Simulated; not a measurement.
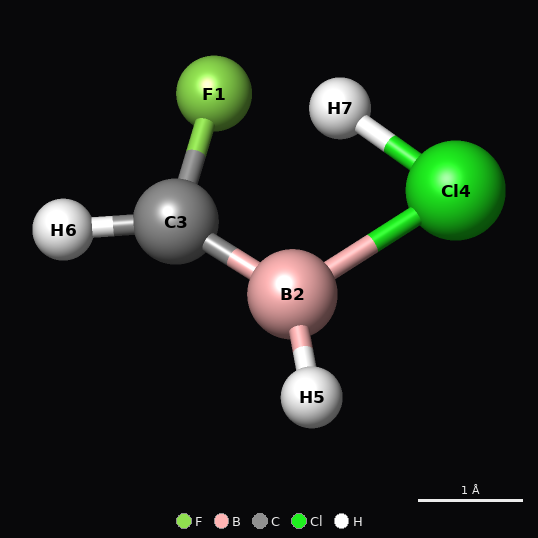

Atoms carry their numbers in the input. The computed structure is the end point of a PBE-D4/def2-SVP optimisation. No frequency run is at hand to confirm it as a minimum.

What are the angles C3–B2–Cl4, C3–B2–H5, Cl4–B2–H5, F1–C3–B2, F1–C3–H6, B2–C3–H6, B2–Cl4–H7?

| angle | degrees |
| --- | --- |
| C3–B2–Cl4 | 106.9 |
| C3–B2–H5 | 136.9 |
| Cl4–B2–H5 | 116.1 |
| F1–C3–B2 | 113.5 |
| F1–C3–H6 | 106.7 |
| B2–C3–H6 | 139.8 |
| B2–Cl4–H7 | 76.6 |

Cost: the run behind this (7 atoms in its input) took 44 s (wall time) on 2 threads of Arm Neoverse V2. The host was shared with other jobs. The program was a development build.
